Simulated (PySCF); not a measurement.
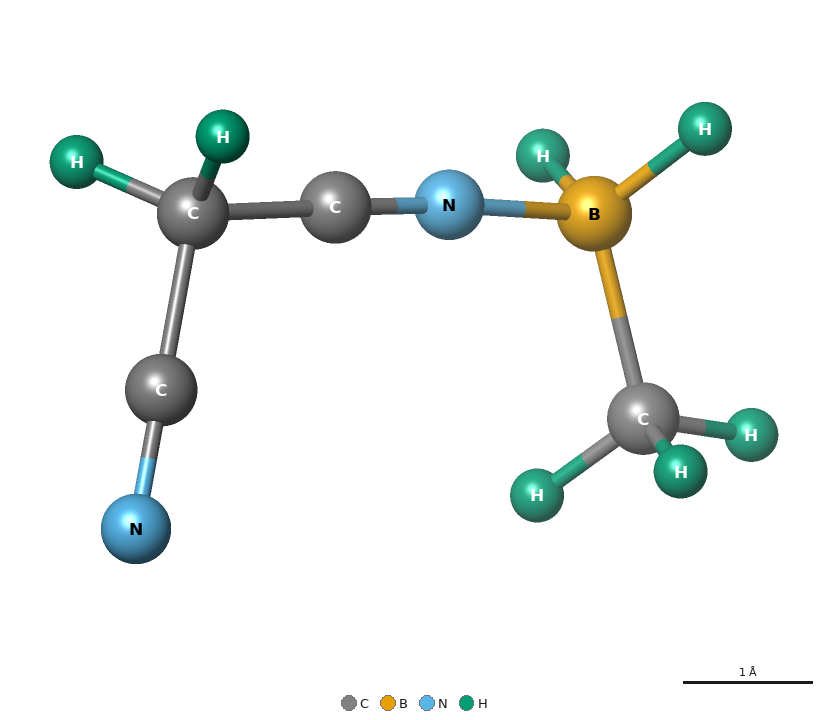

Ball-and-stick drawing of a structure.

The computed structure is the end point of a GFN2-xTB optimisation. No frequency run is at hand to confirm it as a minimum.

What does the picture show?

The molecule is C4H7BN2. As SMILES it reads `C[BH2-][N+]#CCC#N`. It has no ring. Among its groups: nitrile, B–H bond. The point group is Cs. Coordination: 2 C tetrahedral; 1 B tetrahedral; 1 N linear; 2 C linear.

The parts below concern this one geometry. Atoms keep their numbers from picture to picture.

Shape

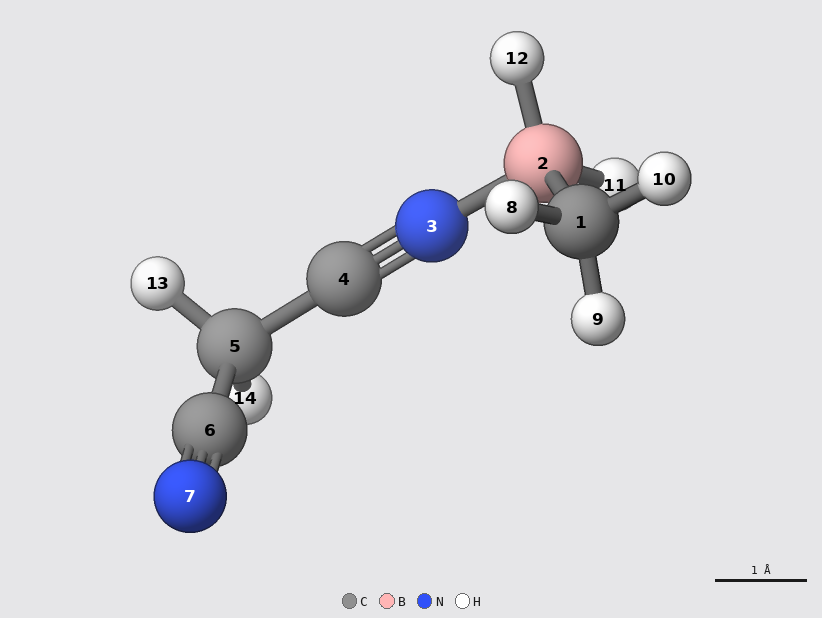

Numbered structure. No frequency run is at hand to confirm it as a minimum.

Give these bond angles: B2–C1–H8, B2–C1–H10, C1–B2–N3, C1–B2–H11, N3–B2–H11, B2–N3–C4, N3–C4–C5, C4–C5–C6, C4–C5–H13, C6–C5–H13, C5–C6–N7.

```json
{"angle": "B2–C1–H8", "degrees": "112.1"}
{"angle": "B2–C1–H10", "degrees": "109.2"}
{"angle": "C1–B2–N3", "degrees": "105.2"}
{"angle": "C1–B2–H11", "degrees": "113.3"}
{"angle": "N3–B2–H11", "degrees": "105.6"}
{"angle": "B2–N3–C4", "degrees": "176.2"}
{"angle": "N3–C4–C5", "degrees": "179.1"}
{"angle": "C4–C5–C6", "degrees": "109.8"}
{"angle": "C4–C5–H13", "degrees": "110.0"}
{"angle": "C6–C5–H13", "degrees": "109.0"}
{"angle": "C5–C6–N7", "degrees": "179.9"}
```

NMR shielding

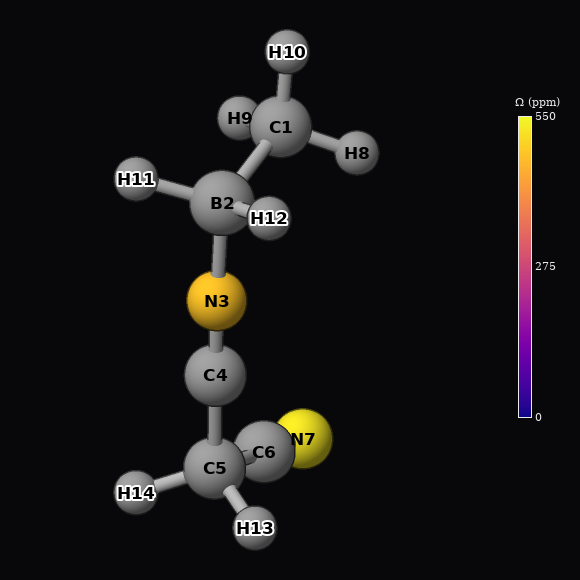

The N atoms are coloured by the span of their shielding tensor. No frequency run is at hand to confirm it as a minimum. Method: GIAO PBE0/pcSseg-1 NMR shielding, non-relativistic, gas phase (PySCF 2.14.0). Principal shieldings σ11 ≤ σ22 ≤ σ33, span Ω = σ33 − σ11, skew κ = 3(σiso − σ22)/Ω.

Give the shielding tensors of the N atoms.

| atom | σ11 | σ22 | σ33 | σiso | Ω | κ |
| --- | --- | --- | --- | --- | --- | --- |
| N3 | −148.9 | −136.9 | 331.1 | 15.1 | 480.0 | 0.95 |
| N7 | −224.4 | −219.6 | 302.3 | −47.2 | 526.7 | 0.98 |

Shieldings and span in ppm.

Bond orders

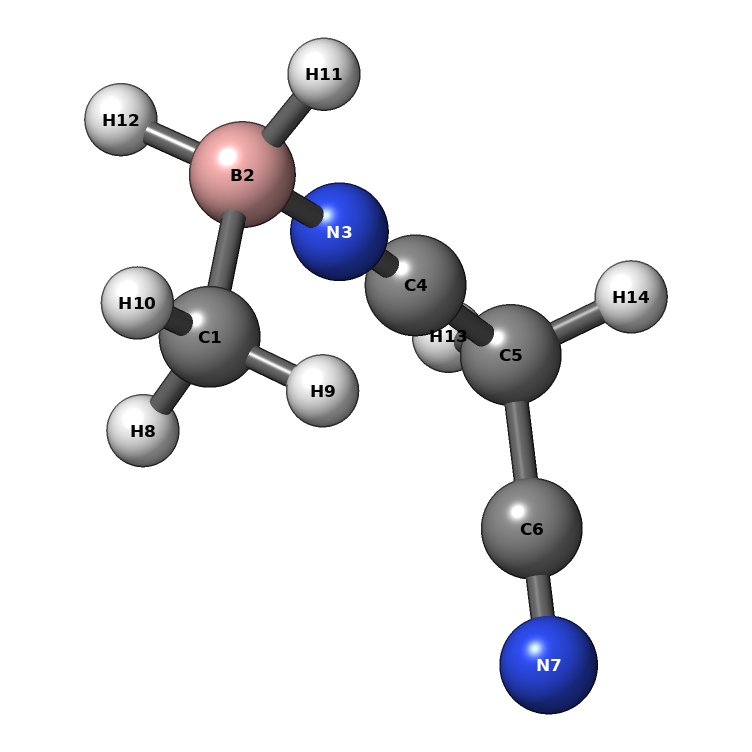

Every bond is drawn as one stick. No frequency run is at hand to confirm it as a minimum. Computed with PBE0/pcSseg-1 (PySCF 2.14.0).

**Which bond has the highest Mayer bond order?**

C6–N7, 3.05, at a length of 1.140 Å.

List the Mayer bond orders of C1–B2, C1–H8, C1–H10, B2–N3, B2–H11, N3–C4, C4–C5, C5–C6, C5–H13, C6–N7 (one bond of each equivalent set).

| bond | Mayer order | length (Å) |
| --- | --- | --- |
| C1–B2 | 0.93 | 1.639 |
| C1–H8 | 0.97 | 1.088 |
| C1–H10 | 0.97 | 1.086 |
| B2–N3 | 0.75 | 1.459 |
| B2–H11 | 0.92 | 1.192 |
| N3–C4 | 2.60 | 1.151 |
| C4–C5 | 1.01 | 1.442 |
| C5–C6 | 0.99 | 1.452 |
| C5–H13 | 0.90 | 1.097 |
| C6–N7 | 3.05 | 1.140 |

Electronic properties

No frequency run is at hand to confirm it as a minimum. Properties computed with PBE0/pcSseg-1, gas phase (PySCF 2.14.0).

**What is the LUMO energy (Kohn–Sham orbital)?**

−1.39 eV.

**Give the dipole moment at this level.**

5.93 D.

**Give the HOMO energy (Kohn–Sham orbital) at this level.**

−7.80 eV.

The geometry is semi-empirical. Around B such bond lengths and angles can be off by a tenth of an ångström or more and by several degrees, and values that hang on the shape move with them.

The PBE0/pcSseg-1 NMR shielding run behind this (14 atoms in its input) took 12 s on one thread (processor not recorded).
